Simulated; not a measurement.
**ClGe2H5: molecular dynamics**

Aim: follow the molecule's vibrations and see whether its bonds hold. The start is relaxed first. Runs: 150 steps of 0.5 fs under a Langevin thermostat, set from 3000 K to 6000 K by a schedule; 150 steps of 0.5 fs under a Nosé-Hoover thermostat at 3000 K. SMILES of the start: [Cl][GeH2][GeH3].

Method: RKS PBE0-D4/def2-mTZVP.

### Step 1. The system as given

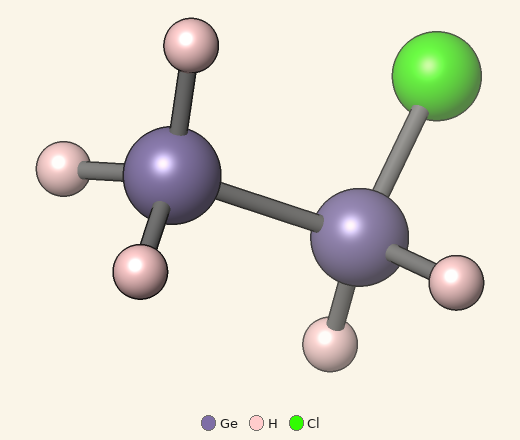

The starting structure, seen from a chosen angle (germanium purple, hydrogen pink, chlorine green).

Structure file:

```xyz
8

Ge    0.0000    0.0000    0.0000
Ge    0.0000    0.0000    2.4000
H    -1.3958   -0.4318    2.9174
H     1.0719   -0.9929    2.9174
H     0.3240    1.4247    2.9174
H     1.4616    0.0000   -0.5162
Cl   -1.0456    1.8115   -0.7393
H    -0.7300   -1.2648   -0.5162
```

### Step 2. Relaxing the start

File input.yaml:

```yaml
crystal:
  periodic: [false, false, false]
  atoms:
    - { symbol: Ge, position_ang: [0.0, 0.0, 0.0] }
    - { symbol: Ge, position_ang: [0.0, 0.0, 2.4] }
    - { symbol: H, position_ang: [-1.3958, -0.4318, 2.9174] }
    - { symbol: H, position_ang: [1.0719, -0.9929, 2.9174] }
    - { symbol: H, position_ang: [0.324, 1.4247, 2.9174] }
    - { symbol: H, position_ang: [1.4616, 0.0, -0.5162] }
    - { symbol: Cl, position_ang: [-1.0456, 1.8115, -0.7393] }
    - { symbol: H, position_ang: [-0.73, -1.2648, -0.5162] }
basis:
  gaussian: { orbitals: def2-mTZVP }
hamiltonian:
  xc: pbe0
  dispersion: d4
relax:
  f_tol: 0.02
  max_steps: 40
```

Launch:

```bash
> dft run input.yaml --threads 2 --pin off --max-ram 3072MiB --backend cpu --events-out ev --progress --plain --runs-dir out
```

What it wrote, cut to the lines that bear on the results:

```text
Warning: RAYON_NUM_THREADS=2 ignored (pool sized by the plan → 2); use --threads N
[...]
Functional definition: PBE0
[...]
1105 factors; integrals over basis functions are off by at most 5.3e-4 eV
[...]
mean field -125623.27025234 eV, -4616.5700312625 hartree, gradient 1.5e-5 eV, S^2 0.000000; 0 other end points of the search recorded, 0 dependent functions left out
[...]
reference -125623.27028528 eV, -4616.5700324730 hartree; 43, 43 occupied and 66, 66 virtual orbitals, 1105 factors
relax step   1: F+E_penalty+E_count = -125623.41949555 eV  Δ(F+E_penalty+E_count) = +0.000e0 eV  max|allowed force component| = 6.547e-1 eV/Å  Δτ_max = 0.0000 Å  (23 SCF iters, accepted)
[...]
relax step   3: F+E_penalty+E_count = -125623.47549491 eV  Δ(F+E_penalty+E_count) = -3.875e-2 eV  max|allowed force component| = 1.340e-1 eV/Å  Δτ_max = 0.0622 Å  (24 SCF iters, accepted)
[...]
relax step   5: F+E_penalty+E_count = -125623.48252649 eV  Δ(F+E_penalty+E_count) = -2.253e-3 eV  max|allowed force component| = 7.223e-2 eV/Å  Δτ_max = 0.1021 Å  (22 SCF iters, accepted)
[...]
relax step   7: F+E_penalty+E_count = -125623.48342611 eV  Δ(F+E_penalty+E_count) = -3.673e-4 eV  max|allowed force component| = 2.723e-2 eV/Å  Δτ_max = 0.0078 Å  (22 SCF iters, accepted)
[...]
relax step   8: F+E_penalty+E_count = -125623.48359453 eV  Δ(F+E_penalty+E_count) = -1.684e-4 eV  max|allowed force component| = 2.190e-3 eV/Å  Δτ_max = 0.0133 Å  (21 SCF iters, accepted)
[...]
relax step   9: F+E_penalty+E_count = -125623.48366524 eV  Δ(F+E_penalty+E_count) = -7.071e-5 eV  max|allowed force component| = 5.825e-3 eV/Å  Δτ_max = 0.0221 Å  (22 SCF iters, accepted)
1105 factors; integrals over basis functions are off by at most 5.5e-4 eV
[...]
mean field -125623.33357173 eV, -4616.5723582073 hartree, gradient 1.5e-5 eV, S^2 0.000000; 1 other end points of the search recorded, 0 dependent functions left out
[...]
reference -125623.33360449 eV, -4616.5723594112 hartree; 43, 43 occupied and 66, 66 virtual orbitals, 1105 factors
Total energy: -125623.48369800 eV, -4616.5778752459 hartree
Atom 0 at     0.042151    -0.029259     0.009198 Å, force    -0.000740     0.003364    -0.005825 eV/Å
Atom 1 at     0.000779     0.006223     2.428095 Å, force     0.000585    -0.000587    -0.000715 eV/Å
Atom 2 at    -1.443927    -0.183694     2.911278 Å, force     0.002612     0.000376     0.001071 eV/Å
Atom 3 at     0.878661    -1.132971     2.974910 Å, force    -0.002584     0.002881     0.000290 eV/Å
Atom 4 at     0.544066     1.354012     2.923203 Å, force    -0.001007    -0.003326    -0.000145 eV/Å
Atom 5 at     1.436686     0.223765    -0.587338 Å, force    -0.001260    -0.002777     0.001726 eV/Å
Atom 6 at    -1.208677     1.613586    -0.679592 Å, force    -0.000311    -0.000782     0.001736 eV/Å
Atom 7 at    -0.563639    -1.304961    -0.599255 Å, force     0.002705     0.000851     0.001861 eV/Å
Dipole moment:     0.258042    -0.339727     0.243612 e Å
```

Wall time 30 s (2 threads of Arm Neoverse V2, shared host); peak memory 0.28 GiB.

The steps of the relaxation:

```
step  energy from step 1 (eV)  largest force component (eV/Å)
   1                   0.0000                          0.6547
   2                  -0.0173                          0.4309
   3                  -0.0560                          0.1340
   4                  -0.0608                          0.0352
   5                  -0.0630                          0.0722
   6                  -0.0636                          0.0566
   7                  -0.0639                          0.0272
   8                  -0.0641                          0.0022
   9                  -0.0642                          0.0058
```

Step 1 is the start.

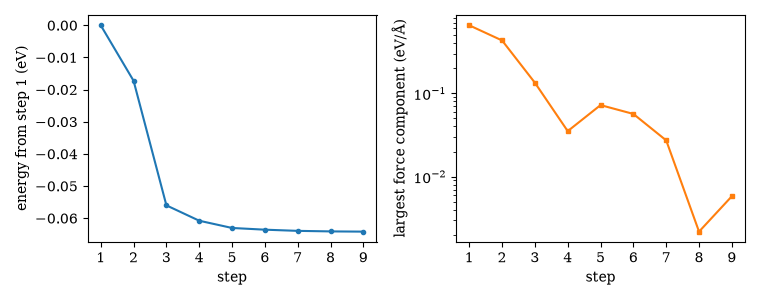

Energy and largest force along the relaxation.

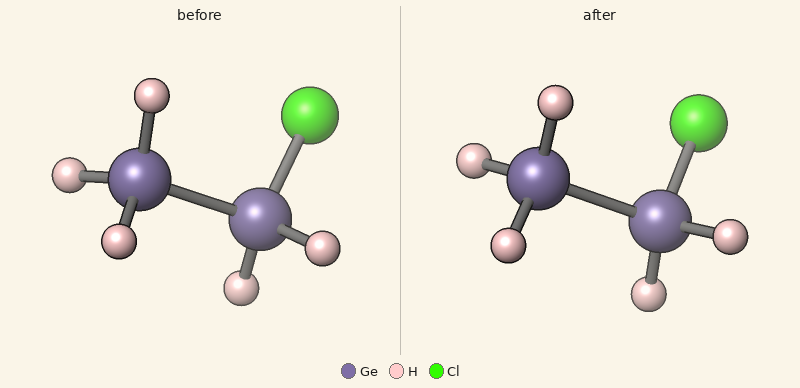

Before and after, at one scale.

After: Bond lengths: Ge1–Ge2 2.420 Å, Ge2–H3 1.535 Å, Ge2–H4 1.539 Å, Ge2–H5 1.535 Å, Ge1–H6 1.538 Å, Ge1–Cl7 2.177 Å, Ge1–H8 1.538 Å. Angles: Ge1–Ge2–H3 109.2°, Ge1–Ge2–H4 109.6°, Ge1–Ge2–H5 109.2°, H3–Ge2–H4 109.5°, H3–Ge2–H5 109.9°, H4–Ge2–H5 109.5°, Ge2–Ge1–H6 113.6°, Ge2–Ge1–Cl7 107.2°, Ge2–Ge1–H8 113.6°, H6–Ge1–Cl7 105.9°, H6–Ge1–H8 109.9°, Cl7–Ge1–H8 105.9°.

### Step 3. Run 1

150 steps of 0.5 fs under a Langevin thermostat, set from 3000 K to 6000 K by a schedule, from the relaxed start.

File input.yaml:

```yaml
crystal:
  periodic: [false, false, false]
  atoms:
    - { symbol: Ge, position_ang: [0.042151, -0.029259, 0.009198] }
    - { symbol: Ge, position_ang: [0.000779, 0.006223, 2.428095] }
    - { symbol: H, position_ang: [-1.443927, -0.183694, 2.911278] }
    - { symbol: H, position_ang: [0.878661, -1.132971, 2.97491] }
    - { symbol: H, position_ang: [0.544066, 1.354012, 2.923203] }
    - { symbol: H, position_ang: [1.436686, 0.223765, -0.587338] }
    - { symbol: Cl, position_ang: [-1.208677, 1.613586, -0.679592] }
    - { symbol: H, position_ang: [-0.563639, -1.304961, -0.599255] }
basis:
  gaussian: { orbitals: def2-mTZVP }
hamiltonian:
  xc: pbe0
  dispersion: d4
md:
  timestep: 0.5
  n_steps: 150
  ensemble: nvt_langevin
  temperature: 3000.0
  initial_velocities: maxwell_boltzmann
  seed: 308379
  friction: 0.02
  temperature_schedule:
    - { n_steps: 37, end_temperature: 3000.0 }
    - { n_steps: 113, end_temperature: 6000.0 }
```

Launch:

```bash
> dft run input.yaml --threads 2 --pin off --max-ram 3072MiB --backend cpu --events-out ev --progress --plain --runs-dir out
```

What it wrote, cut to the lines that bear on the results:

```text
Warning: RAYON_NUM_THREADS=2 ignored (pool sized by the plan → 2); use --threads N
[...]
[... 1 set-up line as earlier in the session ...]
[...]
1105 factors; integrals over basis functions are off by at most 5.5e-4 eV
[...]
mean field -125623.33358085 eV, -4616.5723585424 hartree, gradient 1.0e-5 eV, S^2 0.000000; 0 other end points of the search recorded, 0 dependent functions left out
[...]
reference -125623.33361366 eV, -4616.5723597481 hartree; 43, 43 occupied and 66, 66 virtual orbitals, 1105 factors
md step     0: t =     0.00 fs  T =  2625.0 K (target 3000.0 K)  F+E_penalty+E_count = -125623.48367434 eV  E_kin = 2.714460 eV  (23 SCF iters)
[...]
md step    18: t =     9.00 fs  T =  1770.5 K (target 3000.0 K)  F+E_penalty+E_count = -125622.20940184 eV  E_kin = 1.830808 eV  (23 SCF iters, 3 dispersion substeps)
[...]
md step    36: t =    18.00 fs  T =  1990.5 K (target 3000.0 K)  F+E_penalty+E_count = -125622.23209766 eV  E_kin = 2.058298 eV  (23 SCF iters, 3 dispersion substeps)
[...]
md step    54: t =    27.00 fs  T =  2883.1 K (target 3438.1 K)  F+E_penalty+E_count = -125622.30638767 eV  E_kin = 2.981405 eV  (25 SCF iters, 3 dispersion substeps)
[...]
md step    72: t =    36.00 fs  T =  3417.8 K (target 3915.9 K)  F+E_penalty+E_count = -125621.74180461 eV  E_kin = 3.534327 eV  (23 SCF iters, 3 dispersion substeps)
md step    73: t =    36.50 fs  T =  3359.3 K (target 3942.5 K)  F+E_penalty+E_count = -125621.54632473 eV  E_kin = 3.473752 eV  (23 SCF iters, 3 dispersion substeps)
md step    74: t =    37.00 fs  T =  2861.0 K (target 3969.0 K)  F+E_penalty+E_count = -125621.29816336 eV  E_kin = 2.958523 eV  (23 SCF iters, 3 dispersion substeps)
```

### Step 4. The output, continued: dynamics from the start

The log, continued, cut to the lines that bear on the results:

```text
md step    75: t =    37.50 fs  T =  2457.6 K (target 3995.6 K)  F+E_penalty+E_count = -125621.08903723 eV  E_kin = 2.541371 eV  (23 SCF iters, 3 dispersion substeps)
[...]
md step    94: t =    47.00 fs  T =  2350.0 K (target 4500.0 K)  F+E_penalty+E_count = -125621.10607507 eV  E_kin = 2.430131 eV  (23 SCF iters, 3 dispersion substeps)
[...]
md step   113: t =    56.50 fs  T =  2058.6 K (target 5004.4 K)  F+E_penalty+E_count = -125621.58767838 eV  E_kin = 2.128785 eV  (23 SCF iters, 3 dispersion substeps)
[...]
md step   132: t =    66.00 fs  T =  2200.3 K (target 5508.8 K)  F+E_penalty+E_count = -125621.34635593 eV  E_kin = 2.275265 eV  (24 SCF iters, 3 dispersion substeps)
[...]
md step   149: t =    74.50 fs  T =  3451.0 K (target 5960.2 K)  F+E_penalty+E_count = -125621.82207725 eV  E_kin = 3.568596 eV  (23 SCF iters, 3 dispersion substeps)
[...]
md step   150: t =    75.00 fs  T =  3667.8 K (target 5986.7 K)  F+E_penalty+E_count = -125621.79689116 eV  E_kin = 3.792829 eV  (24 SCF iters, 3 dispersion substeps)
Total energy: -125621.79692299 eV, -4616.5158874077 hartree
Atom 0 at    -0.255418    -0.089369    -0.085735 Å, force    -2.446433     1.245527    -3.412647 eV/Å
Atom 1 at     0.258746    -0.128076     2.045534 Å, force    -0.898060     1.961642     3.526096 eV/Å
Atom 2 at    -1.280750    -0.236155     2.854467 Å, force     2.218770     0.334089    -0.876623 eV/Å
Atom 3 at     1.102044    -1.287676     2.322511 Å, force     0.830393    -1.262713     0.605658 eV/Å
Atom 4 at     1.166919     1.261929     2.192664 Å, force    -1.116064    -1.460957     0.184918 eV/Å
Atom 5 at     0.332145    -0.791559    -1.278192 Å, force     1.536402     0.268350    -0.447303 eV/Å
Atom 6 at    -0.753132     2.158620    -0.126080 Å, force     0.581149    -0.898721    -0.385678 eV/Å
Atom 7 at    -1.594238    -0.508791    -0.703976 Å, force    -0.706156    -0.187218     0.805580 eV/Å
Dipole moment:     0.277922    -0.598840     0.250820 e Å
```

It took 7.7 min on 2 threads of Arm Neoverse V2, shared host; peak memory 0.28 GiB.

### Step 5. The trajectory

One step in 11; energies are changes from step 0:

```csv
time (fs),T (K),potential energy change (meV/atom)
0.0,2625,0.0
5.5,1985,132.4
11.0,1169,203.8
16.5,1925,176.9
22.0,2409,127.1
27.5,2988,168.3
33.0,2007,263.1
38.5,2498,309.7
44.0,2522,266.1
49.5,2162,302.8
55.0,3145,149.7
60.5,2789,195.0
66.0,2200,267.2
71.5,2511,219.2
75.0,3668,210.8
```

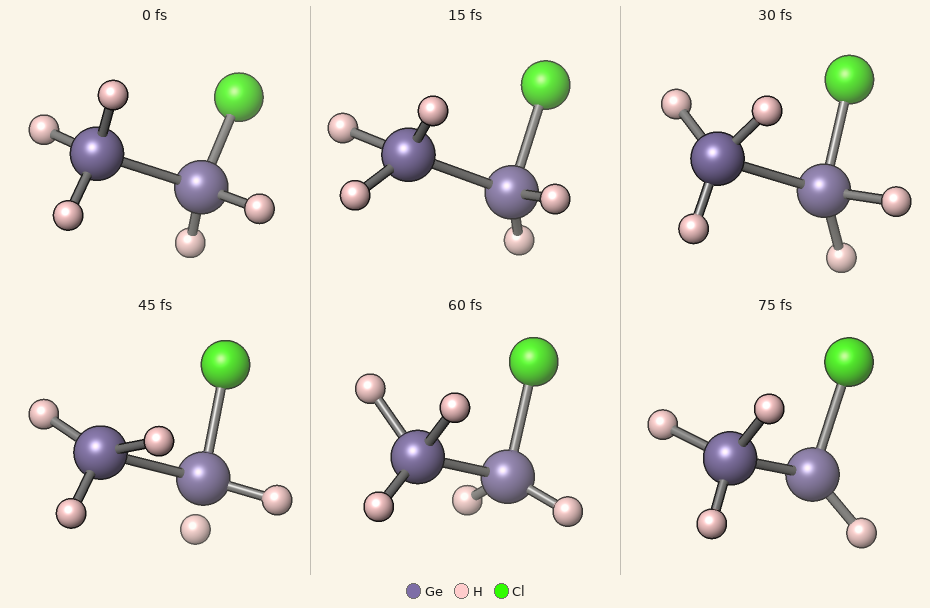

The system at six times, viewed from a chosen angle. Sticks join atoms within a bonding distance in each frame.

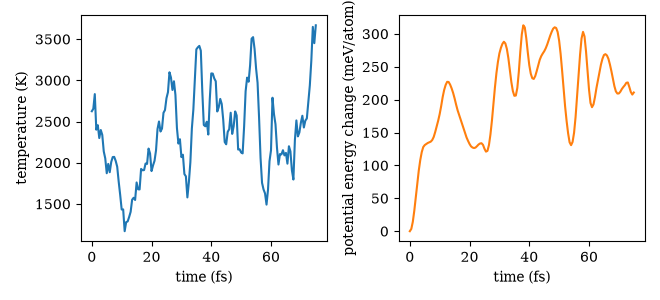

Traces against time; each panel has its own scale.

### Step 6. Snapshots as a file

Positions (Å) and forces (eV/Å):

```xyz
8
time_fs=9.5 T=1609 dE=1.3443
Ge    0.011   -0.095   -0.051    1.937    2.813    1.047
Ge    0.036    0.021    2.406   -1.358    0.244    1.357
H    -1.389   -0.383    3.079    0.280    1.168   -0.898
H     0.499   -0.912    3.513    1.292   -0.848   -0.384
H     0.738    1.377    2.887   -0.762   -0.547   -0.539
H     1.667    0.300   -0.255   -2.046   -0.503   -0.341
Cl   -1.242    1.789   -0.591    1.014   -1.533    0.354
H    -0.547   -1.235   -0.801   -0.355   -0.793   -0.596
8
time_fs=19.0 T=2172 dE=1.1398
Ge   -0.001   -0.094   -0.105   -2.059    1.053    0.392
Ge    0.045    0.024    2.391   -0.653   -0.818    0.993
H    -1.569   -0.038    2.857    1.786    0.432   -0.253
H     0.801   -1.175    3.304   -0.717    1.169   -1.153
H     0.947    1.379    2.582   -1.039   -1.030   -0.070
H     1.361    0.495   -0.195    1.067   -0.043   -1.013
Cl   -1.207    1.881   -0.488    0.717   -1.381    0.276
H    -0.732   -1.105   -1.128    0.899    0.617    0.828
8
time_fs=28.0 T=2822 dE=1.5435
Ge   -0.019   -0.073   -0.162    1.241    1.082   -1.349
Ge    0.081   -0.024    2.368   -3.078    1.254   -2.189
H    -1.423    0.395    2.705    0.846   -0.807    0.106
H     0.578   -1.347    2.610    1.020   -1.471    1.071
H     0.619    1.320    2.120    1.386    0.892    0.583
H     1.454    0.511   -0.829   -1.479   -0.807    0.900
Cl   -1.129    1.946   -0.367    0.243   -1.198   -0.138
H    -0.377   -1.252   -1.263   -0.177    1.055    1.016
8
time_fs=37.5 T=2458 dE=2.3946
Ge   -0.045   -0.031   -0.231    1.751    5.047    3.473
Ge    0.089   -0.059    2.304    3.327    0.049   -3.409
H    -1.246   -0.018    2.835   -1.716    0.727    0.714
H     0.636   -1.491    2.569    0.335    0.536    0.269
H     1.151    1.140    1.750   -1.100   -1.063    1.937
H     1.007    0.422   -1.278    0.822    0.086    0.755
Cl   -1.040    1.997   -0.259   -0.336   -0.601   -0.155
H    -0.436   -1.001   -1.029   -3.084   -4.781   -3.584
8
time_fs=47.0 T=2350 dE=2.3776
Ge   -0.053   -0.032   -0.230   -2.355   -0.919   -2.641
Ge    0.146   -0.079    2.185    0.719   -0.766    0.317
H    -1.313    0.057    2.947    1.698    0.308   -0.794
H     1.106   -1.157    2.793   -0.940   -0.538   -0.100
H     1.466    0.737    2.010   -0.773    1.194    0.571
H     0.952    0.186   -1.474   -0.206   -0.282    1.251
Cl   -0.940    2.075   -0.187    0.186   -0.966   -0.068
H    -1.318   -1.347   -1.153    1.671    1.969    1.464
8
time_fs=56.0 T=2552 dE=1.6341
Ge   -0.107   -0.047   -0.193    0.363    2.812   -0.117
Ge    0.169   -0.106    2.057    0.067    5.263    1.449
H    -0.944    0.523    3.003    0.220   -0.679   -0.826
H     0.987   -0.936    2.777    2.027   -3.240    1.945
H     1.324    1.214    2.326   -1.396   -1.383   -0.620
H     1.069    0.070   -1.118    0.367   -0.212   -0.268
Cl   -0.885    2.108   -0.116    0.131   -1.218   -0.435
H    -1.135   -0.998   -0.467   -1.780   -1.343   -1.129
8
time_fs=65.5 T=1989 dE=2.1530
Ge   -0.172   -0.058   -0.140   -2.346   -0.838   -2.955
Ge    0.230   -0.104    2.032    2.401   -1.863    3.758
H    -0.895    0.283    2.877   -1.693    0.000    0.515
H     1.059   -1.220    2.968   -0.866    0.783   -1.376
H     0.998    1.115    2.257    1.314    1.383    0.141
H     1.014   -0.387   -1.275   -1.479    0.447    1.092
Cl   -0.816    2.163   -0.108    0.391   -1.568   -0.445
H    -1.765   -1.148   -0.097    2.278    1.657   -0.730
8
time_fs=75.0 T=3668 dE=1.6868
Ge   -0.255   -0.089   -0.086   -2.446    1.246   -3.413
Ge    0.259   -0.128    2.046   -0.898    1.962    3.526
H    -1.281   -0.236    2.854    2.219    0.334   -0.877
H     1.102   -1.288    2.322    0.830   -1.263    0.606
H     1.167    1.262    2.193   -1.116   -1.461    0.185
H     0.332   -0.792   -1.278    1.536    0.268   -0.447
Cl   -0.753    2.159   -0.126    0.581   -0.899   -0.386
H    -1.594   -0.509   -0.704   -0.706   -0.187    0.806
```

Reading of run 1. Under a schedule from 3000 to 6000 K over 75 fs, the atoms average 2780 K over the last tenth of the run. Such a rate, of order 10^17 K/s, is far beyond any furnace or quench, and the atoms lag the set-point. The bonding pattern survives the run.

### Step 7. Run 2

150 steps of 0.5 fs under a Nosé-Hoover thermostat at 3000 K, starting from the last frame of an earlier run, with new velocities. H is given a mass of 3.016 u.

File input.yaml:

```yaml
crystal:
  periodic: [false, false, false]
  atoms:
    - { symbol: Ge, position_ang: [-0.255418, -0.089369, -0.085735] }
    - { symbol: Ge, position_ang: [0.258746, -0.128076, 2.045534] }
    - { symbol: H, position_ang: [-1.28075, -0.236155, 2.854467] }
    - { symbol: H, position_ang: [1.102044, -1.287676, 2.322511] }
    - { symbol: H, position_ang: [1.166919, 1.261929, 2.192664] }
    - { symbol: H, position_ang: [0.332145, -0.791559, -1.278192] }
    - { symbol: Cl, position_ang: [-0.753132, 2.15862, -0.12608] }
    - { symbol: H, position_ang: [-1.594238, -0.508791, -0.703976] }
basis:
  gaussian: { orbitals: def2-mTZVP }
hamiltonian:
  xc: pbe0
  dispersion: d4
md:
  timestep: 0.5
  n_steps: 150
  ensemble: nvt_nose_hoover
  temperature: 3000.0
  initial_velocities: maxwell_boltzmann
  seed: 153936
  nose_hoover: { tau: 100.0, chain_length: 3 }
  masses: [{ species: H, mass: 3.016 }]
```

Launch:

```bash
> dft run input.yaml --threads 2 --pin off --max-ram 3072MiB --backend cpu --events-out ev --progress --plain --runs-dir out
```

What it wrote, cut to the lines that bear on the results:

```text
Warning: RAYON_NUM_THREADS=2 ignored (pool sized by the plan → 2); use --threads N
[...]
[... 1 set-up line as earlier in the session ...]
[...]
1103 factors; integrals over basis functions are off by at most 7.1e-4 eV
[...]
mean field -125621.63906904 eV, -4616.5100863820 hartree, gradient 3.2e-5 eV, S^2 0.000000; 0 other end points of the search recorded, 0 dependent functions left out
[...]
reference -125621.63910098 eV, -4616.5100875558 hartree; 43, 43 occupied and 66, 66 virtual orbitals, 1103 factors
md step     0: t =     0.00 fs  T =  3000.0 K  F+E_penalty+E_count = -125621.79692596 eV  E_kin = 2.326680 eV  conserved = -125619.47024598 eV  (23 SCF iters)
[...]
md step    18: t =     9.00 fs  T =  1695.4 K  F+E_penalty+E_count = -125620.78349770 eV  E_kin = 1.314854 eV  conserved = -125619.46900731 eV  (23 SCF iters, 3 dispersion substeps)
[...]
md step    36: t =    18.00 fs  T =  2174.9 K  F+E_penalty+E_count = -125621.14905122 eV  E_kin = 1.686761 eV  conserved = -125619.47055080 eV  (23 SCF iters, 3 dispersion substeps)
[...]
md step    54: t =    27.00 fs  T =  2502.5 K  F+E_penalty+E_count = -125621.38541832 eV  E_kin = 1.940840 eV  conserved = -125619.47022371 eV  (23 SCF iters, 3 dispersion substeps)
[...]
md step    72: t =    36.00 fs  T =  2543.6 K  F+E_penalty+E_count = -125621.38774501 eV  E_kin = 1.972701 eV  conserved = -125619.46931230 eV  (24 SCF iters, 3 dispersion substeps)
md step    73: t =    36.50 fs  T =  2538.6 K  F+E_penalty+E_count = -125621.38214783 eV  E_kin = 1.968821 eV  conserved = -125619.46915814 eV  (24 SCF iters, 3 dispersion substeps)
md step    74: t =    37.00 fs  T =  2558.9 K  F+E_penalty+E_count = -125621.39631667 eV  E_kin = 1.984616 eV  conserved = -125619.46911695 eV  (24 SCF iters, 3 dispersion substeps)
```

### Step 8. More of the same log: dynamics from the last frame of an earlier run

Output, continued, cut to the lines that bear on the results:

```text
md step    75: t =    37.50 fs  T =  2605.5 K  F+E_penalty+E_count = -125621.43087589 eV  E_kin = 2.020720 eV  conserved = -125619.46919616 eV  (23 SCF iters, 3 dispersion substeps)
[...]
md step    94: t =    47.00 fs  T =  3256.8 K  F+E_penalty+E_count = -125621.89813797 eV  E_kin = 2.525872 eV  conserved = -125619.47027395 eV  (23 SCF iters, 3 dispersion substeps)
[...]
md step   113: t =    56.50 fs  T =  3610.9 K  F+E_penalty+E_count = -125622.13764374 eV  E_kin = 2.800471 eV  conserved = -125619.47071905 eV  (23 SCF iters, 3 dispersion substeps)
[...]
md step   132: t =    66.00 fs  T =  2726.1 K  F+E_penalty+E_count = -125621.41634395 eV  E_kin = 2.114278 eV  conserved = -125619.46942371 eV  (25 SCF iters, 3 dispersion substeps)
[...]
Total energy: -125620.46891523 eV, -4616.4670840225 hartree
Atom 0 at    -0.579518    -0.046672    -0.311745 Å, force     1.264000     1.575425     0.379811 eV/Å
Atom 1 at     0.453007    -0.197442     2.426471 Å, force    -4.137176    -0.435450    -1.030227 eV/Å
Atom 2 at    -0.385538    -1.666823     2.586929 Å, force     0.636000     1.843776     0.395110 eV/Å
Atom 3 at     1.783068    -0.607689     2.909757 Å, force     1.429042     0.108900    -0.125288 eV/Å
Atom 4 at    -0.156341     1.281643     2.958232 Å, force     0.676423    -1.860012    -0.457070 eV/Å
Atom 5 at     0.652707    -0.518657    -1.045172 Å, force     1.594089    -0.053708     0.129356 eV/Å
Atom 6 at    -0.575928     2.233055    -0.466824 Å, force     0.095094    -0.785802     0.157787 eV/Å
Atom 7 at    -1.123908    -0.283395    -1.748056 Å, force    -1.557472    -0.393129     0.550521 eV/Å
Dipole moment:     0.191555    -0.602947     0.657642 e Å
```

Run time: 7.7 min. Hardware: 2 threads of Arm Neoverse V2, shared host; peak memory 0.28 GiB.

(Part 1 of 2 ends here.)
